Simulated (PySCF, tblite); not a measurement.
**C₆H₉GaO₂: geometry, infrared bands and NMR shifts**

What infrared bands and NMR shifts should C₆H₉GaO₂ (`C/C=C\C1=C[O][GaH2-][O+]=C1`) show?

Programs: tblite 0.8.0 and PySCF 2.14.0, with density-fitted response routines of our own. Each step states its level of theory. These are calculated values for one molecule in the gas phase, unless marked as measured. Atoms count from 0, in the outputs and in this text.

### Step 1. Starting geometry

18 atoms, charge 0, multiplicity 1; geometry from: force field or distance geometry start.

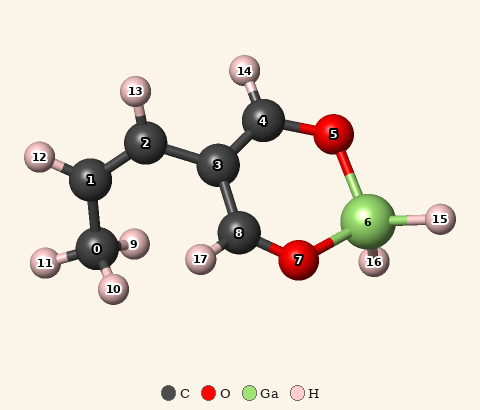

As it starts; carbon dark grey, oxygen red, gallium green, hydrogen pink, atoms numbered; sticks join atoms by distance.

### Step 2. Geometry optimisation with GFN2-xTB

What the job is given:

```
{"job": {"kind": "relax", "xc": "GFN2-xTB", "basis": "xTB"}, "charge": 0, "multiplicity": 1}
C     -1.356200    -0.669200    -1.959500
C     -2.164700    -0.515500    -0.705600
C     -1.626300    -0.149800     0.482700
C     -0.198600     0.129400     0.691600
C      0.136600     1.300700     1.273700
O      1.444800     1.691000     1.543700
Ga     2.861100     0.736000     0.882600
O      2.047200    -0.845700     0.462000
C      0.785900    -0.974500     0.404600
H     -0.754700     0.240700    -2.131100
H     -0.714500    -1.562000    -1.907300
H     -2.059600    -0.799400    -2.815900
H     -3.238400    -0.650200    -0.748400
H     -2.312900     0.044800     1.297300
H     -0.649900     2.012100     1.528600
H      4.006200     0.529200     2.008100
H      3.399600     1.437100    -0.456100
H      0.385700    -1.948500     0.137300
```

Run with:

```sh
$ OMP_NUM_THREADS=1 python probes_run.py task.json out
```

This one command runs all jobs of the session in turn.

The log of the run:

```text
step      E/eV     max force
  0    -727.83708    4.159
  1    -728.35438    2.202
  2    -728.47161    1.349
  3    -728.53475    0.672
  4    -728.56250    0.405
  5    -728.57197    0.318
  6    -728.58613    0.307
  7    -728.59483    0.179
  8    -728.59767    0.139
  9    -728.59949    0.107
 10    -728.60105    0.112
 11    -728.60268    0.092
 12    -728.60403    0.091
 13    -728.60520    0.086
 14    -728.60635    0.089
 15    -728.60747    0.099
 16    -728.60844    0.079
 17    -728.60933    0.074
 18    -728.61025    0.072
 19    -728.61126    0.086
 20    -728.61233    0.080
 21    -728.61350    0.091
 22    -728.61509    0.109
 23    -728.61756    0.154
 24    -728.62101    0.191
 25    -728.62435    0.150
 26    -728.62690    0.107
 27    -728.62900    0.115
 28    -728.63144    0.150
 29    -728.63465    0.192
 30    -728.63879    0.186
 31    -728.64208    0.221
 32    -728.64721    0.184
 33    -728.65124    0.154
 34    -728.65555    0.133
 35    -728.65809    0.124
 36    -728.66126    0.130
 37    -728.66295    0.161
 38    -728.66508    0.130
 39    -728.66747    0.131
 40    -728.66979    0.169
 41    -728.67214    0.140
 42    -728.67418    0.112
 43    -728.67572    0.119
 44    -728.67717    0.118
 45    -728.67883    0.118
 46    -728.68048    0.194
 47    -728.68227    0.097
 48    -728.68387    0.071
 49    -728.68499    0.087
 50    -728.68571    0.073
 51    -728.68634    0.057
 52    -728.68668    0.057
 53    -728.68705    0.056
 54    -728.68754    0.060
 55    -728.68826    0.066
 56    -728.68911    0.080
 57    -728.68991    0.064
 58    -728.69056    0.080
 59    -728.69111    0.076
 60    -728.69156    0.059
 61    -728.69190    0.041
 62    -728.69219    0.032
 63    -728.69244    0.034
 64    -728.69273    0.051
 65    -728.69306    0.057
 66    -728.69334    0.040
 67    -728.69353    0.032
 68    -728.69366    0.029
 69    -728.69377    0.030
 70    -728.69387    0.029
 71    -728.69397    0.021
 72    -728.69403    0.022
 73    -728.69409    0.018
 74    -728.69414    0.019
 75    -728.69420    0.017
 76    -728.69428    0.021
 77    -728.69438    0.024
 78    -728.69450    0.025
 79    -728.69462    0.023
 80    -728.69472    0.024
 81    -728.69482    0.020
 82    -728.69494    0.023
 83    -728.69504    0.023
 84    -728.69515    0.026
 85    -728.69529    0.029
 86    -728.69548    0.035
 87    -728.69573    0.046
 88    -728.69602    0.042
 89    -728.69632    0.038
 90    -728.69657    0.035
 91    -728.69679    0.031
 92    -728.69699    0.028
 93    -728.69717    0.032
 94    -728.69735    0.029
 95    -728.69750    0.032
 96    -728.69764    0.031
 97    -728.69778    0.029
 98    -728.69793    0.031
 99    -728.69806    0.022
100    -728.69815    0.025
101    -728.69820    0.022
102    -728.69826    0.018
103    -728.69833    0.019
104    -728.69841    0.023
105    -728.69848    0.022
106    -728.69855    0.017
107    -728.69860    0.019
108    -728.69866    0.018
109    -728.69873    0.020
110    -728.69879    0.015
111    -728.69883    0.015
112    -728.69886    0.017
113    -728.69889    0.011
114    -728.69892    0.009
```

Hardware: 1 thread of Arm Neoverse N1, shared host.

Step by step: (not every step is listed)

```
step  energy from step 0 (eV)  largest force (eV/Å)
   0                   0.0000                4.1587
   1                  -0.5173                2.2022
   2                  -0.6345                1.3490
   3                  -0.6977                0.6719
   4                  -0.7254                0.4048
   5                  -0.7349                0.3181
   6                  -0.7491                0.3074
   7                  -0.7577                0.1790
   8                  -0.7606                0.1391
  18                  -0.7732                0.0716
  28                  -0.7944                0.1500
  38                  -0.8280                0.1304
  48                  -0.8468                0.0714
  58                  -0.8535                0.0795
  68                  -0.8566                0.0294
  78                  -0.8574                0.0251
  88                  -0.8589                0.0419
  98                  -0.8609                0.0309
 108                  -0.8616                0.0179
 109                  -0.8616                0.0197
 110                  -0.8617                0.0151
 111                  -0.8618                0.0151
 112                  -0.8618                0.0173
 113                  -0.8618                0.0110
 114                  -0.8618                0.0091
```

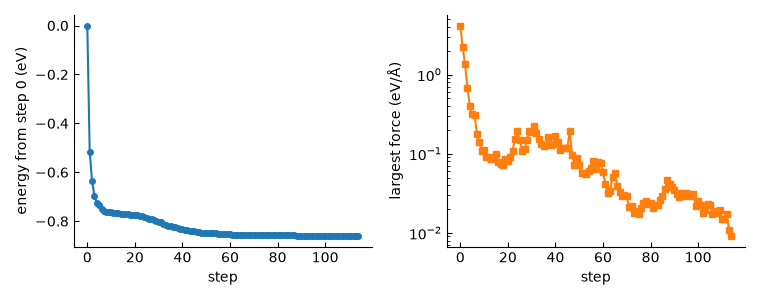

Energy and largest force along the relaxation.

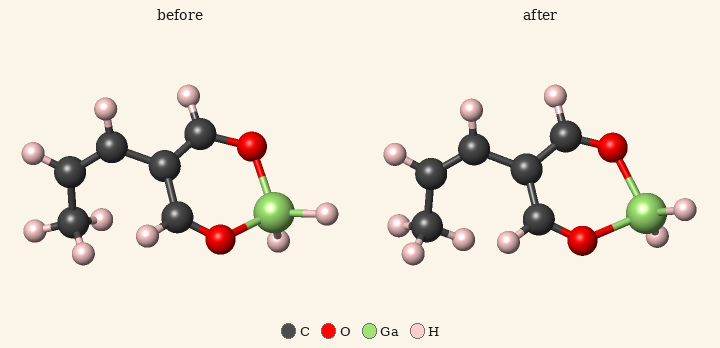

The geometry before (left) and after (right).

Close pairs (by a distance rule), those that changed most:

```
   bond  before (Å)  after (Å)  change (Å)
  C4–O5       1.392      1.267      -0.125
  C3–C8       1.507      1.396      -0.111
 Ga6–O7       1.828      1.932      +0.105
 O5–Ga6       1.832      1.936      +0.104
Ga6–H15       1.619      1.535      -0.084
Ga6–H16       1.604      1.537      -0.067
  C3–C4       1.350      1.396      +0.046
 C0–H11       1.116      1.089      -0.027
```

The next job starts from the end point, and lists it.

### Step 3. Infrared spectrum with GFN2-xTB

What the job is given:

```
{"job": {"kind": "ir", "xc": "GFN2-xTB", "basis": "xTB"}, "charge": 0, "multiplicity": 1}
C     -1.508855    -0.910236    -1.963358
C     -2.177150    -0.561765    -0.676296
C     -1.601418    -0.074123     0.418306
C     -0.168183     0.180826     0.608355
C      0.227967     1.319481     1.312957
O      1.416070     1.688976     1.551852
Ga     3.080716     0.870019     0.999760
O      2.055504    -0.598070     0.273107
C      0.797110    -0.734078     0.184017
H     -0.509675    -0.485816    -2.022658
H     -1.438768    -1.992116    -2.079918
H     -2.103455    -0.534250    -2.794911
H     -3.249995    -0.701853    -0.669722
H     -2.226389     0.200601     1.258009
H     -0.566441     1.959944     1.722920
H      3.833951     0.385871     2.246066
H      3.683529     1.683470    -0.156361
H      0.446722    -1.690564    -0.223780
```

The log of the run:

```text
mode    cm-1     km/mol
  1      49.5      0.03
  2      61.7      0.07
  3     120.8      0.89
  4     181.3      0.69
  5     195.1      2.45
  6     204.5     22.33
  7     228.1      4.42
  8     271.1      8.87
  9     315.3      3.89
 10     349.6      0.45
 11     365.3     34.53
 12     374.1     14.76
 13     432.3    154.18
 14     448.8     12.78
 15     463.4     17.88
 16     515.4    128.32
 17     549.7     15.23
 18     684.9    307.77
 19     719.2      6.30
 20     754.4     18.16
 21     854.8      0.16
 22     922.2      0.90
 23     942.3      2.29
 24     946.8      2.63
 25     987.6     27.22
 26    1038.4      0.64
 27    1085.0      1.57
 28    1217.5     12.92
 29    1255.7      2.78
 30    1299.5    106.31
 31    1337.1     91.02
 32    1354.0    112.52
 33    1369.7     31.63
 34    1406.5      8.65
 35    1437.6    559.60
 36    1478.3      9.17
 37    1484.5      5.98
 38    1612.9    719.16
 39    1705.6      7.94
 40    1759.9    644.64
 41    1782.3     92.37
 42    2858.9     44.62
 43    2888.1     33.34
 44    2993.3     19.81
 45    3021.1     23.79
 46    3038.9     12.65
 47    3050.7      9.88
 48    3068.4     69.76
```

Hardware: 1 thread of Arm Neoverse N1, shared host.

The strongest bands and the atoms that carry them (share of the mass-weighted mode):

```
cm⁻¹  km/mol                                 atoms
 432   154.2                    H15 41 %, H16 40 %
 515   128.3  H16 23 %, H15 23 %, O7 14 %, C8 12 %
 685   307.8                    H16 47 %, H15 47 %
1300   106.3  H17 32 %, H14 20 %, O7 16 %, O5 11 %
1354   112.5            H14 39 %, C8 17 %, O7 13 %
1438   559.6             C3 51 %, C4 20 %, C8 19 %
1613   719.2             C4 33 %, C8 31 %, C3 12 %
1760   644.6                    H16 74 %, H15 24 %
```

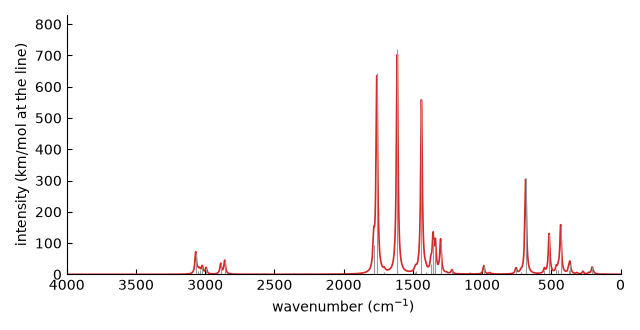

The infrared spectrum from these modes, unscaled. Lines are broadened to a width of 14 cm⁻¹ (Lorentzian).

### Step 4. Shielding tensors: PBE0/pcSseg-1

The job, as its differences from that of step 3:

```diff
@@ -1,2 +1,2 @@
-{"job": {"kind": "ir", "xc": "GFN2-xTB", "basis": "xTB"}, "charge": 0, "multiplicity": 1}
+{"job": {"kind": "nmr", "xc": "PBE0", "basis": "pcSseg-1"}, "charge": 0, "multiplicity": 1}
 C     -1.508855    -0.910236    -1.963358
```

Method: GIAO PBE0/pcSseg-1 NMR shielding, non-relativistic, gas phase.

The log of the run:

```text
coarse grid: 71104 points
cycle   1  E = -2308.2119798173  dE =  8.861e-01  |g| = 1.298e+00  |ddm| = 4.061e+00
cycle   2  E = -2307.7802660680  dE =  4.317e-01  |g| = 2.017e+00  |ddm| = 2.201e+00
cycle   3  E = -2308.3940254683  dE = -6.138e-01  |g| = 4.051e-01  |ddm| = 1.807e+00
cycle   4  E = -2308.4250399882  dE = -3.101e-02  |g| = 8.650e-02  |ddm| = 4.037e-01
cycle   5  E = -2308.4260140852  dE = -9.741e-04  |g| = 2.111e-02  |ddm| = 7.110e-02
cycle   6  E = -2308.4261040988  dE = -9.001e-05  |g| = 9.117e-03  |ddm| = 2.241e-02
cycle   7  E = -2308.4261231641  dE = -1.907e-05  |g| = 2.190e-03  |ddm| = 8.854e-03
cycle   8  E = -2308.4261242149  dE = -1.051e-06  |g| = 7.750e-04  |ddm| = 2.514e-03
final grid: 151304 points
cycle   9  E = -2308.4261371627  dE =  4.091e-07  |g| = 1.631e-03  |ddm| = 2.661e-03
cycle  10  E = -2308.4261350956  dE =  2.067e-06  |g| = 3.494e-03  |ddm| = 4.493e-03
cycle  11  E = -2308.4261377451  dE = -2.650e-06  |g| = 1.392e-04  |ddm| = 3.068e-03
cycle  12  E = -2308.4261377492  dE = -4.036e-09  |g| = 1.594e-05  |ddm| = 1.005e-04
cycle  13  E = -2308.4261377492  dE = -5.957e-11  |g| = 5.434e-06  |ddm| = 2.059e-05
converged SCF energy = -2308.4261377492

GIAO shielding tensors (ppm)
atom      isotropic    diamagn.    paramagn.     s11        s22        s33       span
  0 C      169.407     250.462     -81.055    153.387    169.793    185.042     31.656
  1 C       52.805     256.331    -203.525    -56.487     53.284    161.620    218.107
  2 C       57.582     253.323    -195.741    -51.002     73.709    150.040    201.041
  3 C       69.570     266.259    -196.688    -33.935     90.058    152.588    186.523
  4 C       -7.230     246.450    -253.680   -100.901    -17.399     96.609    197.510
  5 O       17.094     401.217    -384.123   -205.285   -102.998    359.564    564.849
  6 Ga    1495.204    2637.085   -1141.881   1293.390   1371.564   1820.658    527.267
  7 O       22.781     401.744    -378.963   -200.070    -92.073    360.486    560.556
  8 C       -6.409     247.950    -254.359    -97.921    -20.168     98.860    196.781
  9 H       29.622      32.696      -3.074     25.346     30.132     33.387      8.041
 10 H       29.875      29.452       0.423     26.413     27.247     35.966      9.553
 11 H       29.855      28.351       1.504     25.706     27.457     36.403     10.698
 12 H       25.757      30.009      -4.251     23.377     25.656     28.239      4.862
 13 H       25.493      31.549      -6.056     23.187     24.948     28.344      5.157
 14 H       23.151      29.917      -6.766     19.824     23.189     26.438      6.614
 15 H       26.771      28.045      -1.274     21.094     21.353     37.864     16.770
 16 H       26.742      28.440      -1.699     21.160     21.396     37.669     16.509
 17 H       23.091      31.806      -8.715     19.841     22.104     27.328      7.487
```

It took 100 s on 1 thread of Arm Neoverse N1, shared host; peak memory 1.1 GiB.

The references, computed at this level on geometries of the same kind, shield at (ppm): 1H TMS 31.72, 13C TMS 186.9, 17O H2O 336.1. Their shielding less the atom's gives the shift. The references are single molecules in the gas phase, so shifts against H2O, NH3, PH3, H3PO4 or CFCl3 are not on the usual liquid scales and can be off by tens of ppm. Atoms listed in one row are averaged.

```
       atoms                                           environment  σ (ppm)  δ (ppm)
      C4, C8                          alkene carbon bearing oxygen     -6.8    193.7
          C1                                             alkene CH     52.8    134.1
          C2                                             alkene CH     57.6    129.3
          C3         β carbon of an enol-ether or enamine type C=C     69.6    117.4
          C0                                 allylic methyl carbon    169.4     17.5
    H14, H17           hydrogen on an alkene carbon bearing oxygen    23.12     8.60
         H13                              hydrogen on an alkene CH    25.49     6.22
         H12                              hydrogen on an alkene CH    25.76     5.96
    H15, H16  hydrogen on a Ga bonded to 2 O, in a 6-membered ring    26.76     4.96
H9, H10, H11                  hydrogen on an allylic methyl carbon    29.78     1.93
      O5, O7          oxygen bonded to C, Ga, in a 6-membered ring     19.9    316.1
         Ga6           Ga bonded to 2 O, 2 H, in a 6-membered ring     1495        –
```

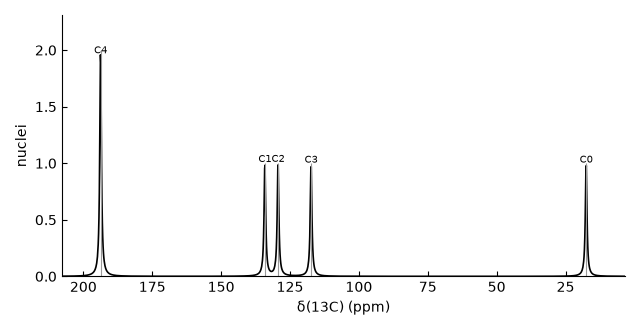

13C lines at the computed shifts, without couplings. Lines are broadened to a width of 0.70 ppm (Lorentzian).

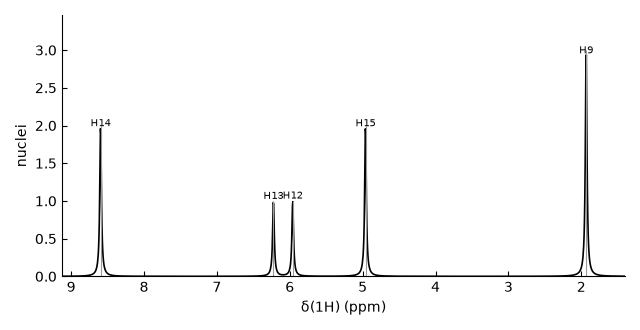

1H lines at the computed shifts, without couplings. Lines are broadened to a width of 0.03 ppm (Lorentzian).

Charges from the same density, by scheme (e):

```
 atoms  Mulliken    IAO  Hirshfeld  ESP fit
    C0     -0.24  -0.43      -0.12    -0.51
    C1     -0.22  -0.14      -0.04     0.21
    C2     -0.06  -0.17      -0.07    -0.71
    C3     -0.47  -0.19      -0.07     0.16
C4, C8      0.42   0.22       0.11     0.21
O5, O7     -0.59  -0.44      -0.20    -0.42
   Ga6      0.82   0.67       0.40     0.75
```

Hirshfeld charges:

C0 -0.12; C1 -0.04; C2 -0.07; C3 -0.07; C4 0.11; O5 -0.20; Ga6 0.40; O7 -0.20; C8 0.11; H9 0.04; H10 0.05; H11 0.05; H12 0.04; H13 0.04; H14 0.06; H15 -0.14; H16 -0.14; H17 0.06

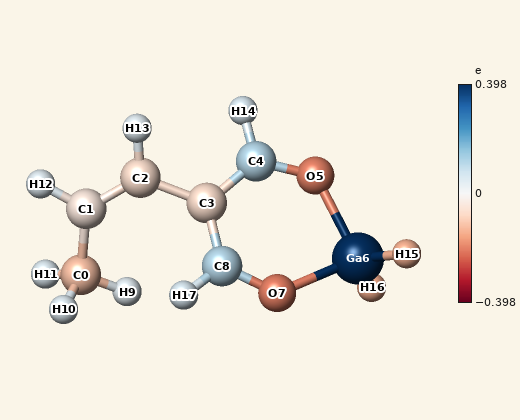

Hirshfeld charges, as colours on the atoms.

Mayer bond orders: C0–C1 1.07, C1–C2 1.92, C2–C3 1.02, C3–C4 1.34, C4–O5 1.40, O5–Ga6 0.41, Ga6–O7 0.42, O7–C8 1.39, C8–C3 1.33.

Ring of atoms C3, C4, O5, Ga6, O7, C8: NICS(0) 3.9, NICS(1) 0.6, NICS(1)zz 5.3 ppm (means of both faces).

### Step 5. Summary of results

```
                                                               quantity                                 value
                              strongest single infrared mode (GFN2-xTB)                 1613 cm⁻¹, 719 km/mol
                                           zero-point energy (GFN2-xTB)                         79.3 kcal/mol
13C shifts against TMS (PBE0/pcSseg-1, means over atoms taken as alike)  193.7, 134.1, 129.3, 117.4, 17.5 ppm
 1H shifts against TMS (PBE0/pcSseg-1, means over atoms taken as alike)      8.60, 6.22, 5.96, 4.96, 1.93 ppm
17O shifts against H2O (PBE0/pcSseg-1, means over atoms taken as alike)                             316.1 ppm
                                       shieldings of Ga (PBE0/pcSseg-1)                        Ga6 1495.2 ppm
```

In words: Over 114 steps the energy fell by 0.862 eV; of the close pairs, C4–O5 changed most, 1.392 to 1.267 Å. No mode is imaginary among the 48: a minimum at this level. The strongest single mode, at 1613 cm⁻¹, is carried by C4, C8, C3. GFN2-xTB is a fitted tight-binding method: band positions and strengths are rough. Its intensities can rank the bands wrongly. At PBE0/pcSseg-1: The widest tensor belongs to O5, O7: span 563 ppm, with a paramagnetic part of -382 ppm. Spin-orbit coupling is left out, which matters for shieldings and couplings at and beside the heavy atoms.
